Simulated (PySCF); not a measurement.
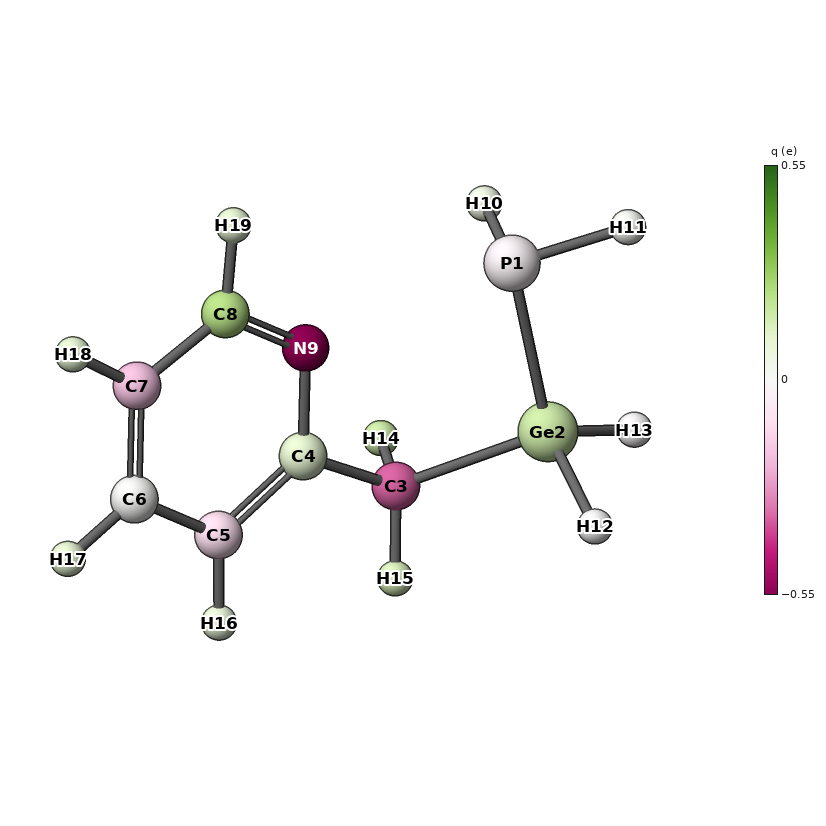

Atoms are coloured by their Mulliken charges. The geometry was computed by an optimisation with GFN2-xTB. No frequency run is at hand to confirm it as a minimum. Level of theory: PBE0/pcSseg-1, gas phase (PySCF 2.14.0).

Q: Which atom carries the highest charge (most positive or least negative)?

A: C8 (0.21 e).

Q: And the lowest?

A: N9 (−0.54 e).

Give the Mulliken charges atom by atom.

```csv
atom,value (e)
P1,−0.03
Ge2,0.16
C3,−0.35
C4,0.10
C5,−0.11
C6,0.00
C7,−0.18
C8,0.21
N9,−0.54
H10,0.06
H11,0.02
H12,0.00
H13,−0.01
H14,0.17
H15,0.13
H16,0.09
H17,0.10
H18,0.10
H19,0.10
```

Mulliken values depend strongly on the basis set and can even reverse the polarity of a bond. The geometry is semi-empirical. Around Ge, P such bond lengths and angles can be off by a tenth of an ångström or more and by several degrees, and values that hang on the shape move with them.

Timing: the PBE0/pcSseg-1 NMR shielding run behind this (19 atoms in its input) took 51 s on one thread of Arm Neoverse V1, with a peak memory of 1.1 GiB. The host was shared with other jobs.
